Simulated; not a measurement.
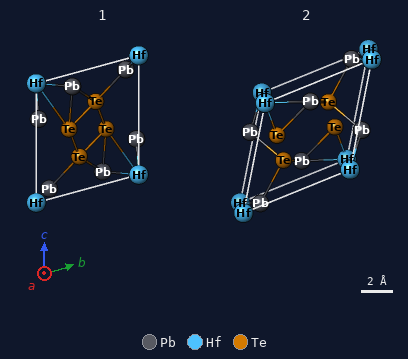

Two geometries of solid HfTe4Pb6 (a generated structure, set up in P-1), drawn at one scale. One is the start of a relaxation, the other its converged end. A ball-and-stick model of the cell of the calculation, seen along the a axis.

The calculation used DFT, PAW plane waves, r2SCAN. Settings: plane-wave cutoff 500 eV; k-point mesh 3 × 3 × 3; occupations methfessel paxton; smearing width 0.0237 eV; mesh shifted by (0.5, 0, 0); no spin polarisation; cell and atoms relaxed; force threshold 0.03 eV/Å; at most 80 steps.

Q: Which of the two is the end point?

A: Structure 2 is the relaxed one. The start is a swapped structure. Over 32 accepted moves (39 points after the start) the energy falls by 781 meV per atom. The largest force component goes from 3.5 to 0.013 eV/Å. Pressure: 7.20 GPa at the start and 0.00 GPa at the end. The line search rejected the trial steps at points 7, 16, 26, 30, 33, 36 of the run. At 1 point the geometry stayed and the basis and grid were re-selected for the new cell (energy shift of 0.6 meV per atom at most each time). The largest moves relative to the cell, 1.20 Å, are those of Te atoms. Largest moves by element: Te 1.20 Å, Pb 1.10 Å. Hf stays in place. The volume changes by −2.3 %, with a 7.053 → 7.717 Å (+9.4 %), b 7.112 → 7.707 Å (+8.4 %), c 8.202 → 7.608 Å (−7.2 %), α 73.9° → 56.3°, β 75.7° → 83.9°, γ 84.7° → 85.0°. Near-neighbour distances that change, for instance: Hf–Te 4.603 → 2.807 Å, Te–Te 2.780 → 4.328 Å, Pb–Te 3.759 → 5.060 Å, Te–Te 2.791 → 4.085 Å. New bonds form: Pb–Te (3.97 → 3.02 Å). Bonds break: Te–Te (2.78 → 4.33 Å). Bond angles that change, for instance: Pb–Te–Pb 134.6° → 166.5°, Pb–Hf–Pb 89.0° → 110.3°, Pb–Hf–Pb 91.0° → 69.7°. The space group stays P-1 (No. 2). The run took 21 min on 2 threads of Intel(R) Xeon(R) 6975P-C (Granite Rapids), on a shared host, peak memory 2.1 GiB.
